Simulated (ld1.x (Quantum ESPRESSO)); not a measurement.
## Pseudopotential generation, with input and output: Se

- system: selenium (Se, Z = 34), core [Ar] 3d10, reference valence 4s2 4p4, valence charge 6.
- method: ultrasoft potential, BLYP, scalar-relativistic, made with ld1.x (Quantum ESPRESSO) 7.5

**Outcome**

- outcome: ended with an error
- hardware: 1 CPU thread, shared host
- wall time: 0.53 s

**What went wrong**

The generator stopped with the message “chargeps: negative rho”. In words: the spherical valence density built from the smooth waves and the augmentation charge turned negative at some radius.

**The input**
```
 &input
   title='Se', zed=34., rel=1, dft='BLYP', iswitch=3,
   config='[Ar] 3d10 4s2 4p4',
   nld=2, rlderiv=2.15, eminld=-3.0, emaxld=5.0, deld=0.02
 /
 &inputp
   pseudotype=3, tm=.true., lloc=-1, rcloc=0.95,
   nlcc=.false.,
   which_augfun='PSQ', rmatch_augfun_nc=.true.,
   file_pseudopw='Se.UPF', file_wfcaegen='ae.wfc', file_wfcncgen='nc.wfc', file_beta='beta', file_chi='chi', file_wfcusgen='us.wfc'
 /
4
4S  1  0   2.00   0.00  1.15  1.25  0.0
4S  1  0   0.00  -0.65  1.15  1.25  0.0
4P  2  1   4.00   0.00  1.75  1.95  0.0
4P  2  1   0.00  -0.05  1.75  1.95  0.0
 &test
   configts(1)='4s2 4p4'
 /
```

Command:
```bash
ld1.x < Se.in > Se.out
```

**Log**
```
     Program LD1 v.7.5
     --------------------------- All-electron run ----------------------------

     Se
     scalar relativistic calculation

     atomic number is 34.00
     dft =BLYP   lsd =0 sic =0 latt =0  beta=0.20 tr2=1.0E-14
     Exchange-correlation= BLYP
                           (   1   3   1   3   0   0   0)
     mesh =1211 r(mesh) =  99.34906 a.u. xmin = -7.00 dx = 0.01250
     1 Ry =  13.60569312 eV, c = 137.03599908

     n l     nl                  e(Ry)          e(Ha)          e(eV)
     1 0     1S 1( 2.00)      -919.3310      -459.6655    -12508.1359
     2 0     2S 1( 2.00)      -118.1449       -59.0724     -1607.4429
     2 1     2P 1( 6.00)      -103.9357       -51.9679     -1414.1179
     3 0     3S 1( 2.00)       -15.6664        -7.8332      -213.1520
     3 1     3P 1( 6.00)       -11.2257        -5.6128      -152.7334
     3 2     3D 1(10.00)        -3.8955        -1.9477       -53.0007
     4 0     4S 1( 2.00)        -1.2637        -0.6319       -17.1938
     4 1     4P 1( 4.00)        -0.4681        -0.2341        -6.3689

     final scf error:  3.9E-15 reached in  24 iterations

     Etot =   -4860.784263 Ry,   -2430.392131 Ha,  -66134.339018 eV

     Ekin =    4960.333874 Ry,    2480.166937 Ha,   67488.780475 eV
     Encl =  -11717.264720 Ry,   -5858.632360 Ha, -159421.508023 eV
     Eh   =    2072.603806 Ry,    1036.301903 Ha,   28199.211351 eV
     Exc  =    -176.457223 Ry,     -88.228611 Ha,   -2400.822820 eV

     normalization and overlap integrals

     s(1S/1S) =  1.000000  <r> =   0.0441  <r2> =    0.0026  r(max) =   0.0287
     s(2S/2S) =  1.000000  <r> =   0.1960  <r2> =    0.0453  r(max) =   0.1651
     s(2P/2P) =  1.000000  <r> =   0.1711  <r2> =    0.0359  r(max) =   0.1318
     s(3S/3S) =  1.000000  <r> =   0.5742  <r2> =    0.3798  r(max) =   0.5021
     s(3P/3P) =  1.000000  <r> =   0.5898  <r2> =    0.4082  r(max) =   0.5021
     s(3D/3D) =  1.000000  <r> =   0.6310  <r2> =    0.4986  r(max) =   0.4544
     s(4S/4S) =  1.000000  <r> =   1.7898  <r2> =    3.6890  r(max) =   1.5085
     s(4P/4P) =  1.000000  <r> =   2.3115  <r2> =    6.3479  r(max) =   1.7970

     ------------------------ End of All-electron run ------------------------

     --------------------- Generating US pseudopotential ---------------------

      Generating local potential from pseudized AE potential:
      Matching radius rcloc =   0.9500

      Local pseudo, rcloc= 0.950 Estimated cut-off energy=    27.17 Ry
      Wfc-us  4S rcutus= 1.251  Estimated cut-off energy=    26.17 Ry
      Wfc-us  4S rcutus= 1.251  Estimated cut-off energy=    26.82 Ry
      Wfc-us  4P rcutus= 1.961  Estimated cut-off energy=    19.74 Ry
      Wfc-us  4P rcutus= 1.961  Estimated cut-off energy=    20.57 Ry

     Q pseudized with Bessel functions
     Expected ecutrho=     141.8005 due to l1=  0   l2=  1

       Warning: n=1, l=0 expected 0 nodes, found 1
       Setting wfc to zero for this iteration
       (This warning will only be printed once per wavefunction)

       Zero norm: self consistency problem; state:  1 (l=  0, j=0.0)

     ------------------- End of pseudopotential generation -------------------

     --------------------------- All-electron run ----------------------------

     Se
     scalar relativistic calculation

     atomic number is 34.00
     dft =BLYP   lsd =0 sic =0 latt =0  beta=0.20 tr2=1.0E-14
     Exchange-correlation= BLYP
                           (   1   3   1   3   0   0   0)
     mesh =1211 r(mesh) =  99.34906 a.u. xmin = -7.00 dx = 0.01250
     1 Ry =  13.60569312 eV, c = 137.03599908

     n l     nl                  e(Ry)          e(Ha)          e(eV)
     1 0     1S 1( 2.00)      -919.3310      -459.6655    -12508.1359
     2 0     2S 1( 2.00)      -118.1449       -59.0724     -1607.4429
     2 1     2P 1( 6.00)      -103.9357       -51.9679     -1414.1179
     3 0     3S 1( 2.00)       -15.6664        -7.8332      -213.1520
     3 1     3P 1( 6.00)       -11.2257        -5.6128      -152.7334
     3 2     3D 1(10.00)        -3.8955        -1.9477       -53.0007
     4 0     4S 1( 2.00)        -1.2637        -0.6319       -17.1938
     4 1     4P 1( 4.00)        -0.4681        -0.2341        -6.3689

     final scf error:  3.9E-15 reached in  24 iterations

     Etot =   -4860.784263 Ry,   -2430.392131 Ha,  -66134.339018 eV

     Ekin =    4960.333874 Ry,    2480.166937 Ha,   67488.780475 eV
     Encl =  -11717.264720 Ry,   -5858.632360 Ha, -159421.508023 eV
     Eh   =    2072.603806 Ry,    1036.301903 Ha,   28199.211351 eV
     Exc  =    -176.457223 Ry,     -88.228611 Ha,   -2400.822820 eV

     normalization and overlap integrals

     s(1S/1S) =  1.000000  <r> =   0.0441  <r2> =    0.0026  r(max) =   0.0287
     s(2S/2S) =  1.000000  <r> =   0.1960  <r2> =    0.0453  r(max) =   0.1651
     s(2P/2P) =  1.000000  <r> =   0.1711  <r2> =    0.0359  r(max) =   0.1318
     s(3S/3S) =  1.000000  <r> =   0.5742  <r2> =    0.3798  r(max) =   0.5021
     s(3P/3P) =  1.000000  <r> =   0.5898  <r2> =    0.4082  r(max) =   0.5021
     s(3D/3D) =  1.000000  <r> =   0.6310  <r2> =    0.4986  r(max) =   0.4544
     s(4S/4S) =  1.000000  <r> =   1.7898  <r2> =    3.6890  r(max) =   1.5085
     s(4P/4P) =  1.000000  <r> =   2.3115  <r2> =    6.3479  r(max) =   1.7970

     ------------------------ End of All-electron run ------------------------

     Computing logarithmic derivative in   2.15418
       Zero norm: self consistency problem; state:  1 (l=  0, j=0.0)
       Zero norm: self consistency problem; state:  1 (l=  0, j=0.0)
       Zero norm: self consistency problem; state:  1 (l=  0, j=0.0)
       Zero norm: self consistency problem; state:  1 (l=  0, j=0.0)

       Warning: n=2, l=1 expected 0 nodes, found 1
       Setting wfc to zero for this iteration
       (This warning will only be printed once per wavefunction)

       Zero norm: self consistency problem; state:  2 (l=  1, j=0.0)
       Zero norm: self consistency problem; state:  1 (l=  0, j=0.0)
       Zero norm: self consistency problem; state:  1 (l=  0, j=0.0)
       Zero norm: self consistency problem; state:  1 (l=  0, j=0.0)
       Zero norm: self consistency problem; state:  1 (l=  0, j=0.0)
       Zero norm: self consistency problem; state:  1 (l=  0, j=0.0)
       Zero norm: self consistency problem; state:  1 (l=  0, j=0.0)
       Zero norm: self consistency problem; state:  1 (l=  0, j=0.0)
       Zero norm: self consistency problem; state:  1 (l=  0, j=0.0)
       Zero norm: self consistency problem; state:  1 (l=  0, j=0.0)
       Zero norm: self consistency problem; state:  1 (l=  0, j=0.0)
       Zero norm: self consistency problem; state:  1 (l=  0, j=0.0)
       Zero norm: self consistency problem; state:  1 (l=  0, j=0.0)
       Zero norm: self consistency problem; state:  1 (l=  0, j=0.0)
       Zero norm: self consistency problem; state:  1 (l=  0, j=0.0)
       Zero norm: self consistency problem; state:  2 (l=  1, j=0.0)
       Zero norm: self consistency problem; state:  1 (l=  0, j=0.0)
       Zero norm: self consistency problem; state:  2 (l=  1, j=0.0)
       Zero norm: self consistency problem; state:  1 (l=  0, j=0.0)

 %%%%%%%%%%%%%%%%%%%%%%%%%%%%%%%%%%%%%%%%%%%%%%%%%%%%%%%%%%%%%%%%%%%%%%%%%%%%%%
     Error in routine chargeps (1):
     negative rho
 %%%%%%%%%%%%%%%%%%%%%%%%%%%%%%%%%%%%%%%%%%%%%%%%%%%%%%%%%%%%%%%%%%%%%%%%%%%%%%

     stopping ...
```

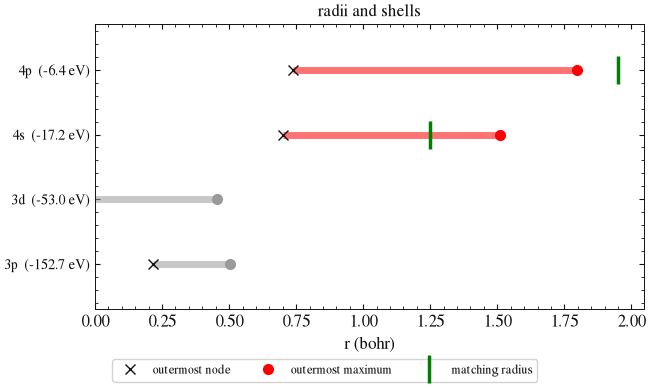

Outer shells of the all-electron reference atom: each bar runs from the outermost node (or the nucleus) to the outermost maximum of u(r); the tick is the radius chosen for the pseudo-wave. Shells without a tick have no pseudo-wave of their own. Levels, nodes and maxima are from ld1.x, scalar-relativistic.

- Radii against the shells: 4s: 1.25 bohr, between node and maximum; 4p: 1.95 bohr, outside the maximum.
